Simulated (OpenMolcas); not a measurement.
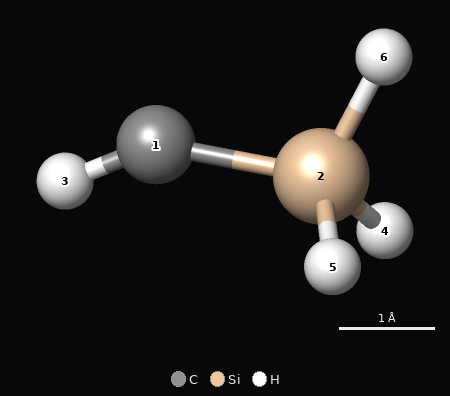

Figure 1. The structure as given in the input (ball-and-stick view, seen at a tilt; atoms are numbered from 1 in the order of the input). Bond lengths as drawn: C–H 1.07 Å, C–Si 1.81 Å and H–Si 1.46 to 1.47 Å.

Run report: CH₄Si, single-point calculation

System: CH₄Si, multiplicity 3.
Method: CASPT2/6-31G (OpenMolcas 26.06).

The geometry comes from this level: GFN2-xTB.

Input
```
* CH4Si CASPT2

&GATEWAY
  COORD
  6
  angstrom
  C        0.667310      -0.852170       0.734600
  Si      -0.258900       0.404300      -0.178590
  H        1.137890      -1.813490       0.730980
  H       -1.544120      -0.143200      -0.644620
  H        0.511450       0.860970      -1.347520
  H       -0.513620       1.543590       0.705170
  BASIS=6-31G
  GROUP=NoSym

&SEWARD

&RASSCF
  FILEORB=$CurrDir/step2.RasOrb
  SPIN=3
  NACTEL=8 0 0
  INACTIVE=8
  RAS2=7
  ORBLISTING=Nothing

&CASPT2
  IMAGINARY=0.1
```

Run on 1 thread of Arm Neoverse V2, 24 GiB of memory available, shared host.

Launch command:
```bash
export MOLCAS_MEM=1860
pymolcas step8.input > step8.log
```

Log
```
--- Start Module: gateway ---

                                              &GATEWAY

                       available to each process: 1.9 GB of memory, 1 thread

++    Symmetry information:
      ---------------------

                    Character Table for C1

                             E
                    a        1  x, y, xy, Rz, z, xz, Ry, yz, Rx, I
--

++    Basis set information:
      ----------------------

      Basis set label: C.6-31G.........

      Electronic valence basis set:
      ------------------
      Associated Effective Charge   6.000000 au
      Associated Actual Charge      6.000000 au
      Nuclear Model: Point charge

      Shell  nPrim  nBasis  Cartesian Spherical Contaminant
         s      10       3        X
         p       4       2        X

      Basis set label: SI.6-31G.........

      Electronic valence basis set:
      ------------------
      Associated Effective Charge  14.000000 au
      Associated Actual Charge     14.000000 au
      Nuclear Model: Point charge

      Shell  nPrim  nBasis  Cartesian Spherical Contaminant
         s      16       4        X
         p      10       3        X

      Basis set label: H.6-31G.........

      Electronic valence basis set:
      ------------------
      Associated Effective Charge   1.000000 au
      Associated Actual Charge      1.000000 au
      Nuclear Model: Point charge

      Shell  nPrim  nBasis  Cartesian Spherical Contaminant
         s       4       2        X
--

++    Molecular structure info:
      -------------------------

                    ************************************************
                    **** Cartesian Coordinates / bohr, angstrom ****
                    ************************************************

     Center  Label                x              y              z                     x              y              z
        1      C1               1.261033      -1.610368       1.388193              0.667310      -0.852170       0.734600
        2      SI2             -0.489250       0.764016      -0.337486             -0.258900       0.404300      -0.178590
        3      H3               2.150300      -3.426999       1.381352              1.137890      -1.813490       0.730980
        4      H4              -2.917964      -0.270609      -1.218155             -1.544120      -0.143200      -0.644620
        5      H5               0.966500       1.626998      -2.546444              0.511450       0.860970      -1.347520
        6      H6              -0.970601       2.916962       1.332578             -0.513620       1.543590       0.705170

                    ***************************************
                    *    InterNuclear Distances / bohr    *
                    ***************************************

               1 C1            2 SI2           3 H3            4 H4            5 H5            6 H6
    1 C1       0.000000
    2 SI2      3.417479        0.000000
    3 H3       2.022620        5.242733        0.000000
    4 H4       5.104118        2.782926        6.512107        0.000000
    5 H5       5.103788        2.782704        6.509366        4.522646        0.000000
    6 H6       5.047772        2.766946        7.070237        4.523171        4.523625        0.000000

                    *******************************************
                    *    InterNuclear Distances / angstrom    *
                    *******************************************

               1 C1            2 SI2           3 H3            4 H4            5 H5            6 H6
    1 C1       0.000000
    2 SI2      1.808452        0.000000
    3 H3       1.070325        2.774335        0.000000
    4 H4       2.700983        1.472661        3.446059        0.000000
    5 H5       2.700808        1.472543        3.444608        2.393281        0.000000
    6 H6       2.671166        1.464205        3.741408        2.393559        2.393799        0.000000

                    **************************************
                    *    Valence Bond Angles / degree    *
                    **************************************
                          Atom centers                 Phi
                      4 H4       2 SI2      5 H5       108.70
                      4 H4       2 SI2      6 H6       109.18
                      5 H5       2 SI2      6 H6       109.20
--

            Nuclear Potential Energy             49.98946156 au

--- Stop Module: gateway /rc=_RC_ALL_IS_WELL_ ---

--- Start Module: seward ---

                                              &SEWARD

                       available to each process: 1.9 GB of memory, 1 thread

               SEWARD will generate:
                  Multipole Moment integrals up to order  2
                  Kinetic Energy integrals
                  Nuclear Attraction integrals (point charge)
                  One-Electron Hamiltonian integrals
                  Velocity integrals
                  Orbital angular momentum around (  0.0152   0.0660   0.1399 )
                  Velocity quadrupole around (  0.0152   0.0660   0.1399 )
                  Two-Electron Repulsion integrals

                   Integrals are discarded if absolute value <: 1.00E-14
                   Integral cutoff threshold is set to       <: 1.00E-16

            Nuclear Potential Energy             49.98946156 au

      Basis set specifications :
      Symmetry species         a
      Basis functions           30

--- Stop Module: seward /rc=_RC_ALL_IS_WELL_ ---

--- Start Module: rasscf ---

                                              &RASSCF

                       available to each process: 1.9 GB of memory, 1 thread

      Header of the ONEINT file:
      --------------------------

      OrdInt status: non-squared

      Cartesian coordinates in angstrom:
      -----------------------------------------------------
      No.  Label        X            Y            Z
      -----------------------------------------------------
       1   C1         0.66731000  -0.85217000   0.73460000
       2   SI2       -0.25890000   0.40430000  -0.17859000
       3   H3         1.13789000  -1.81349000   0.73098000
       4   H4        -1.54412000  -0.14320000  -0.64462000
       5   H5         0.51145000   0.86097000  -1.34752000
       6   H6        -0.51362000   1.54359000   0.70517000
      -----------------------------------------------------
      Nuclear repulsion energy =   49.98946156

++    Wave function specifications:
      -----------------------------

      Number of closed shell electrons          16
      Number of electrons in active shells       8
      Max number of holes in RAS1 space          0
      Max nr of electrons in RAS3 space          0
      Number of inactive orbitals                8
      Number of active orbitals                  7
      Number of secondary orbitals              15
      Spin quantum number                      1.0
      State symmetry                             1
--

++    Orbital specifications:
      -----------------------

      Symmetry species                           1
                                                 a
      Frozen orbitals                            0
      Inactive orbitals                          8
      Active orbitals                            7
      RAS1 orbitals                              0
      RAS2 orbitals                              7
      RAS3 orbitals                              0
      Secondary orbitals                        15
      Deleted orbitals                           0
      Number of basis functions                 30
--

++    CI expansion specifications:
      ----------------------------

      Number of CSFs                           588
      Number of determinants                   735
      Number of root(s) required                 1
      Root chosen for geometry opt.              1
      CI root used                               1

      highest root included in the CI            1
      max. size of the explicit Hamiltonian    200
--

++    Optimization specifications:
      ----------------------------

      RASSCF algorithm: Conventional
      Maximum number of macro iterations       200
      Maximum number of SX iterations          100
      Threshold for RASSCF energy            1.000E-08
      Threshold for max MO rotation          1.000E-01
      Threshold for max BLB element          1.000E-04
      Level shift parameter                  5.000E-01
      Make Quasi-Newton update
--

      The MO-coefficients are taken from the file:
      step2.RasOrb
      Title: RASSCF average (pseudo-natural) orbitals

      Total molecular charge    0.00

      ************************************************************************************************************************
      *                                            Wave function control section                                             *
      ************************************************************************************************************************

                                         RASSCF iterations: Energy and convergence statistics
                                         ----------------------------------------------------

          iter iter root      energy       change     param      element    value   shift minimum  type update hh:mm:ss
 Nr of preliminary CI iterations:   4
        1   1    5    1  -328.98105751    0.00E+00   1.12E-04   10  23 1 -4.41E-05   0.18   0.00    SX    NO    0:00:00
        2   1    4    1  -328.98105752   -7.10E-09   4.14E-05   10  23 1 -1.17E-05   0.18   0.00    SX    NO    0:00:00
        3   1    4    1  -328.98105752   -5.89E-10   1.75E-05   10  24 1 -4.24E-06   0.18   0.00    SX    NO    0:00:00
        4   4    5    1  -328.98105768   -1.61E-07*  8.58E-05   10  23 1  3.06E-05   0.18   0.00    SX    NO    0:00:00
        5   1    4    1  -328.98105768   -4.28E-09   4.39E-05    2  24 1 -9.61E-06   0.18   1.24    QN   YES    0:00:00
      Convergence after  5 iterations
        6   1    4    1  -328.98105768   -4.41E-10   4.39E-05    2  24 1  1.77E-06   0.18   1.24    QN   YES    0:00:00

      ************************************************************************************************************************
                                                      Wave function printout:
                       occupation of active orbitals, and spin coupling of open shells (u,d: Spin up or down)
      ************************************************************************************************************************

      Note: transformation to natural orbitals
      has been made, which may change the order of the CSFs.

      printout of CI-coefficients larger than  0.05 for root  1
      energy=    -328.981058
      conf/sym  1111111     Coeff  Weight
             1  222uu00  -0.98606 0.97232
           152  202uu20   0.06254 0.00391

      Natural orbitals and occupation numbers for root  1
      sym 1:   1.999482   1.976934   1.979010   0.999813   1.000403   0.026134   0.018224

      ************************************************************************************************************************
      *                                                    Final results                                                     *
      ************************************************************************************************************************

++    Final optimization conditions:
      ------------------------------

      Average CI energy                            -328.98105768
      RASSCF energy for state  1                   -328.98105768
      Super-CI energy                                -0.00000000
      RASSCF energy change                            0.00000000
      Max change in MO coefficients               1.337E-04
      Max non-diagonal density matrix element     4.389E-05
      Maximum BLB matrix element                  1.768E-06
      (orbital pair   2,  24 in symmetry   1)
      Norm of electronic gradient            5.905E-06
--

      Final state energy(ies):
      ------------------------

::    RASSCF root number  1 Total energy:   -328.98105768
      Von Neumann Entropy (Root   1) =  1.17546

      Mulliken population analysis for root number:  1
      -----------------------------------------------

++    Molecular charges:
      ------------------

      Mulliken charges per centre
      ---------------------------

                C1      SI2     H3      H4      H5      H6
      Total    6.4590 13.1318  0.8545  1.1873  1.1873  1.1800

      N-E     -0.4590  0.8682  0.1455 -0.1873 -0.1873 -0.1800

      Total electronic charge=   24.000000

      Total            charge=   -0.000000
--

      Expectation values of various properties for root number:  1
      -----------------------------------------------------------

++    Molecular properties:
      ---------------------

      Charge (e):
                      =   -0.0000
      Dipole Moment (debye):
      Origin of the operator (angstrom)=    0.0080    0.0349    0.0740
                   X=  1.2174E-01               Y= -4.2028E-01               Z= -2.5123E-01           Total=  5.0455E-01
      Quadrupole Moment (debye*angstrom):
      Origin of the operator (angstrom)=    0.0080    0.0349    0.0740
                  XX= -2.2545E+01              XY= -9.6706E-01              XZ= -3.1231E-02              YY= -2.1095E+01
                  YZ= -8.5280E-02              ZZ= -2.3223E+01
      In traceless form (debye*angstrom)
                  XX= -3.8564E-01              XY= -1.4506E+00              XZ= -4.6846E-02              YY=  1.7889E+00
                  YZ= -1.2792E-01              ZZ= -1.4032E+00
--

      Mulliken spin population analysis for root number:  1
      ---------------------------------------------------

++    Molecular charges:
      ------------------

      Mulliken spin population per centre
      ---------------------------

                C1      SI2     H3      H4      H5      H6
      Total    2.0911 -0.0442 -0.0918  0.0188  0.0188  0.0075

      Total electronic spin=    2.000000
--

      Average orbitals are written to the RASORB file
      Natural orbitals for root   1 are written to the RASORB.1 file
      Spin density orbitals for root   1 are written to the SPDORB.1 file

--- Stop Module: rasscf /rc=_RC_ALL_IS_WELL_ ---

--- Start Module: caspt2 ---

                                              &CASPT2

                       available to each process: 1.9 GB of memory, 1 thread

++    Wave function specifications:
      -----------------------------

      Number of closed shell electrons          10
      Number of electrons in active shells       8
      Max number of holes in RAS1 space          0
      Max number of electrons in RAS3 space      0
      Number of inactive orbitals                5
      Number of active orbitals                  7
      Number of secondary orbitals              15
      Spin quantum number                      1.0
      State symmetry                             1
      Number of CSFs                           588
      Number of CASSCF root(s) available         1
      CASPT2 state passed to geometry opt.       1
      A file JOBMIX will be created
      This is a CASSCF or RASSCF reference function
--

++    Orbital specifications:
      -----------------------

      Symmetry species                           1
                                                 a
      Frozen orbitals                            3
      Inactive orbitals                          5
      Active orbitals                            7
      Secondary orbitals                        15
      Deleted orbitals                           0
      Number of basis functions                 30
--

++    CASPT2 specifications:
      ----------------------

      Type of calculation                        SS-CASPT2
      Fock operator                              state-specific
      IPEA shift                                 0.25
      Real shift                                 0.00
      Imaginary shift                            0.10
      The input orbitals will be transformed to quasi-canonical
--

--------------------------------------------------------------------------------
 Estimated memory requirements:
  POLY3 :                   303210
  RHS:                      320744
  SIGMA :                   279400
  PRPCTL:                        0
 Available workspace:    232481825

++ CASPT2 computation for group   1

********************************************************************************
 Multi-State initialization phase begins for group   1
--------------------------------------------------------------------------------
********************************************************************************
 Compute H0 matrices for state    1
--------------------------------------------------------------------------------
--------------------------------------------------------------------------------
 H0 matrices have been computed.

********************************************************************************
  CASPT2 EQUATION SOLUTION
--------------------------------------------------------------------------------

  Total nr of CASPT2 parameters:
   Before reduction:       33755
   After  reduction:       33755

 Variance of |WF0>:       0.2089357584

 The contributions to the second order correlation energy in atomic units.
-----------------------------------------------------------------------------------------------------------------------------
  IT.      VJTU        VJTI        ATVX        AIVX        VJAI        BVAT        BJAT        BJAI        TOTAL       RNORM
-----------------------------------------------------------------------------------------------------------------------------
   1    -0.000552   -0.000431   -0.019935   -0.003457   -0.002109   -0.020053   -0.014721   -0.020195   -0.081453    0.008266
   2    -0.000580   -0.000453   -0.020402   -0.003540   -0.002150   -0.020183   -0.014784   -0.020262   -0.082354    0.001221
   3    -0.000581   -0.000455   -0.020409   -0.003538   -0.002151   -0.020187   -0.014777   -0.020258   -0.082355    0.000256
   4    -0.000581   -0.000455   -0.020401   -0.003538   -0.002151   -0.020182   -0.014775   -0.020255   -0.082338    0.000049
   5    -0.000581   -0.000455   -0.020401   -0.003538   -0.002151   -0.020182   -0.014775   -0.020256   -0.082338    0.000010
   6    -0.000581   -0.000455   -0.020401   -0.003538   -0.002151   -0.020182   -0.014775   -0.020256   -0.082339    0.000002
-----------------------------------------------------------------------------------------------------------------------------

  FINAL CASPT2 RESULT:

      Reference energy:        -328.9810576847
      E2 (Non-variational):      -0.0823389252
      Shift correction:          -0.0001939387
      E2 (Variational):          -0.0825328638
      Total energy:            -329.0635905485
      Residual norm:              0.0000004509
      Reference weight:           0.96317

      Contributions to the CASPT2 correlation energy
      Active & Virtual Only:         -0.0405830122
      One Inactive Excited:          -0.0188943806
      Two Inactive Excited:          -0.0228615324

++ Denominators, etc.
--------------------------------------------------------------------------------------------------------------
 Report on small energy denominators, large coefficients, and large energy contributions.
CASE  SYMM ACTIVE-MIX  NON-ACTIVE INDICES          DENOMINATOR     RHS VALUE       COEFFICIENT     CONTRIBUTION
ATVX     1  Mu1.0050  Se1.024                       2.28455266      0.06820273     -0.03013216     -0.00205510
ATVX     1  Mu1.0049  Se1.025                       2.29236739     -0.07591511      0.03351461     -0.00254426
BVATP    1  Mu1.0005  Se1.021 Se1.021               1.74691041      0.04768955     -0.02742320     -0.00130780
BVATM    1  Mu1.0001  Se1.025 Se1.024               2.16486295     -0.05823167      0.02639495     -0.00153702
BJAIP    1  Se1.022 In1.008 Se1.022 In1.008         1.75144345      0.04452733     -0.02575537     -0.00114682
--

   (Skipping property calculation,
    use PROP keyword to activate)
--

  Total CASPT2 energies:
::    CASPT2 Root  1     Total energy:   -329.06359055

  A NEW JOBIPH FILE NAMED 'JOBMIX' IS PREPARED.
********************************************************************************
--- Stop Module: caspt2 /rc=_RC_ALL_IS_WELL_ ---

.##################.
.# Happy landing! #.
.##################.

    Timing: Wall=1.82 User=1.48 System=0.34
```

Results in brief

| quantity | value |
| --- | --- |
| outcome | converged |
| total energy | −329.063591 hartree |
| CASSCF energy | −328.981058 hartree |
| basis functions | 30 |
| wall time | 2 s |
| peak memory | 0.37 GiB |
